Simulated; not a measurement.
The calculation's input:

```
crystal:
  periodic: [false, false, false]
  atoms:
    - { symbol: O, position_ang: [-1.8671, 1.2591, 0.338] }
    - { symbol: C, position_ang: [-0.7312, 0.7028, 0.5128] }
    - { symbol: S, position_ang: [0.0536, 1.0026, 1.9019] }
    - { symbol: O, position_ang: [-0.3252, -0.0574, -0.5369] }
    - { symbol: Si, position_ang: [0.9463, -1.0029, -0.792] }
    - { symbol: H, position_ang: [-2.106, 1.8645, 1.1051] }
    - { symbol: H, position_ang: [2.1869, -0.1434, -0.766] }
    - { symbol: H, position_ang: [0.8853, -1.6513, -2.0998] }
    - { symbol: H, position_ang: [1.0459, -2.0203, 0.3198] }
basis:
  gaussian: { orbitals: "6-31G" }
hamiltonian:
  xc: pbe
  dispersion: d4
relax:
  f_tol: 0.015
  max_steps: 40
output:
  orbitals: {}
```

Run with:

```sh
dft run input.yaml --threads 1 --pin off --max-ram 2048MiB --backend cpu --events-out ev --progress --plain --runs-dir out
```

The fields are those of the relaxed geometry.

All numbers below come from RKS PBE-D4/6-31G.

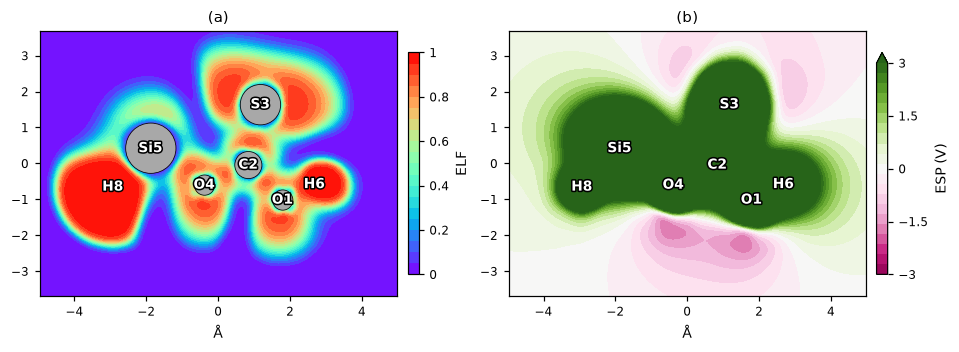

CH4O2SSi. (a) electron localisation function; (b) molecular electrostatic potential on the plane of atoms O1, C2 and S3. Grey discs cover the atomic cores in the ELF map.

Question: What does the map show?

Answer:
- The plane passes through O, C, S, Si and H nuclei.
- C–O (1.34 Å): the ELF peaks at about 0.85 between the atoms; a shared but strongly polarised pair.
- C–S (1.71 Å): the ELF peaks at about 0.90 between the atoms (localised, covalent bonding).
- Si–O (1.81 Å): the ELF peaks at about 0.85 between the atoms: a shared but strongly polarised pair.
- O–H (0.99 Å): the ELF climbs to about 1 towards the hydrogen, as it does in any bond to H (an ordinary covalent bond to hydrogen).
- Si–H (1.50 Å): the ELF climbs to about 1 towards the hydrogen.
- The ELF also peaks beside O1, O4 and S3, away from the bonds: lone-pair regions.
- Outside the dense part of the molecule the potential is most negative (−1.8 V) near O1.

Run time: the PBE-D4/6-31G relaxation behind this (9 atoms in its input) took 36 s (wall time) on one thread of Arm Neoverse V1, with a peak memory of 0.16 GiB. The host was shared with other jobs. The program was a development build.
